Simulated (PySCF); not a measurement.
**HCl: geometry relaxation**

- system: HCl
- method: RKS PBE0-D4/def2-TZVP, density fitting (PySCF 2.14.0)

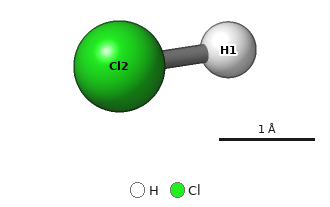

Figure 1. The input geometry (ball-and-stick view, seen at a tilt; atoms are numbered from 1 in the order of the input). Bond lengths as drawn: Cl–H 1.29 Å.

## The input
```python
import json, numpy as np
from pyscf import gto, scf, dft, mp, cc
EV, BOHR = 27.211386245988, 0.529177210903
mol = gto.M(atom="""
H 2.268088 0.616695 -0.132874
Cl 2.406207 1.897088 -0.146585
""", basis="def2-tzvp", charge=0, spin=0, max_memory=8670, verbose=0)
def mean_field(mol, dm=None):
    mf = dft.RKS(mol, xc="pbe0").density_fit()
    mf.conv_tol = 1e-9; mf.grids.level = 4
    mf.kernel(dm0=dm)
    if not mf.converged: mf = mf.newton().run(mf.mo_coeff, mf.mo_occ)
    assert mf.converged
    return mf
def d4(mol):
    from pyscf.dispersion.dftd4 import DFTD4Dispersion
    real = gto.M(atom=[(mol.atom_pure_symbol(i), mol.atom_coord(i)) for i in range(2)], unit='B', charge=mol.charge, spin=None, basis='def2-svp', verbose=0)
    r = DFTD4Dispersion(real, xc="pbe0", atm=True).get_dispersion(grad=True); return r["energy"], r["gradient"]
def energy_and_gradient(mol, dm=None):
    mf = mean_field(mol, dm); e, g = d4(mol)
    return mf, (mf.e_tot + e) * EV, (mf.nuc_grad_method().kernel()[:2] + g) * EV / BOHR
out = {}
# rational-function steps on a BFGS-updated Hessian; the first Hessian (eV/A^2) comes from GFN2-xTB
H = np.load("h0.npy"); x = mol.atom_coords(unit="A").ravel(); dm = old = None; trust = 0.2; steps = []
for it in range(90):
    mol.set_geom_(x.reshape(-1, 3), unit="A"); mf, e, g = energy_and_gradient(mol, dm); g = g.ravel(); dm = mf.make_rdm1()
    print(f"relax step {it + 1}: E = {e:.6f} eV, largest force component {abs(g).max():.4f} eV/A", flush=True); steps.append([e, x.reshape(-1, 3).tolist(), (-g).reshape(-1, 3).tolist()])
    if abs(g).max() < 0.008: out['converged'] = True; break
    if old is not None:
        s, z = x - old[0], g - old[1]
        if s @ z > 1e-8: H = H + np.outer(z, z) / (s @ z) - np.outer(H @ s, H @ s) / (s @ H @ s)
        trust = max(0.03, trust / 2) if e > old[2] + 1e-4 else min(0.35, trust * 1.3)
    w, V = np.linalg.eigh(H); w = np.maximum(abs(w), 0.08); f = V.T @ g; M = np.diag(np.append(w, 0.0)); M[-1, :-1] = M[:-1, -1] = f
    dx = V @ (-f / (w - np.linalg.eigvalsh(M)[0])); big = np.linalg.norm(dx.reshape(-1, 3), axis=1).max(); dx *= min(1, trust / big)
    old = (x, g, e); x = x + dx
out.update(energy=e, forces=steps[-1][2], positions=steps[-1][1], steps=steps)
out['s2'] = mf.spin_square()[0]; out['nelec'] = mol.nelec
print(f"Total energy {out['energy']:.6f} eV, <S^2> {out['s2']:.4f}")
json.dump(out, open("out.json", "w"), default=float)
```

Launched with:
```bash
OMP_NUM_THREADS=4 python run.py
```

## Log
```
relax step 1: E = -12535.320266 eV, largest force component 0.2834 eV/A
relax step 2: E = -12535.321254 eV, largest force component 0.1417 eV/A
relax step 3: E = -12535.321563 eV, largest force component 0.0035 eV/A
```

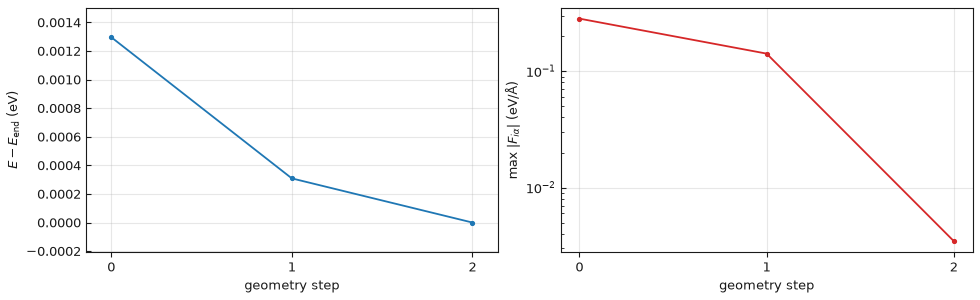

Figure 2. Progress of the relaxation, step by step (the first geometry is step 0 here and step 1 in the log). The energy falls by 0.001 eV in 2 geometry steps. Largest force component: 0.28 eV/Å at the start, 0.0035 eV/Å at the end. The largest moves after the best rigid fit, 0.004 Å, are those of H1 and Cl2. Largest moves by element: Cl 0.004 Å, H 0.004 Å. Distances before and after: H1–Cl2 1.288 → 1.279 Å. (Atoms are counted from 1 in the order of the input.)

```
Total energy -12535.321563 eV, <S^2> 0.0000
```

## Trajectory as extended XYZ (Å, eV, eV/Å), 3 frames, from step=1 to step=3
```
2
Properties=species:S:1:pos:R:3:forces:R:3 step=1 energy=-12535.32027
H     2.2681    0.6167   -0.1329    0.0306   0.2834  -0.0030
Cl    2.4062    1.8971   -0.1466   -0.0306  -0.2834   0.0030
2
Properties=species:S:1:pos:R:3:forces:R:3 step=2 energy=-12535.32125
H     2.2687    0.6234   -0.1330   -0.0153  -0.1417   0.0015
Cl    2.4056    1.8905   -0.1466    0.0153   0.1417  -0.0015
2
Properties=species:S:1:pos:R:3:forces:R:3 step=3 energy=-12535.32156
H     2.2685    0.6212   -0.1330    0.0004   0.0035   0.0000
Cl    2.4058    1.8927   -0.1466   -0.0004  -0.0035   0.0000
```

## Key numbers

- outcome: converged
- total energy: −12535.3216 eV
- largest force (length of the vector) at the end: 0.003 eV/Å
- hardware: 4 threads of Intel Xeon @ 2.50GHz, 180 GiB of memory available, shared host
- wall time: 5 s (CPU time 12 s)
- peak memory: 0.35 GiB
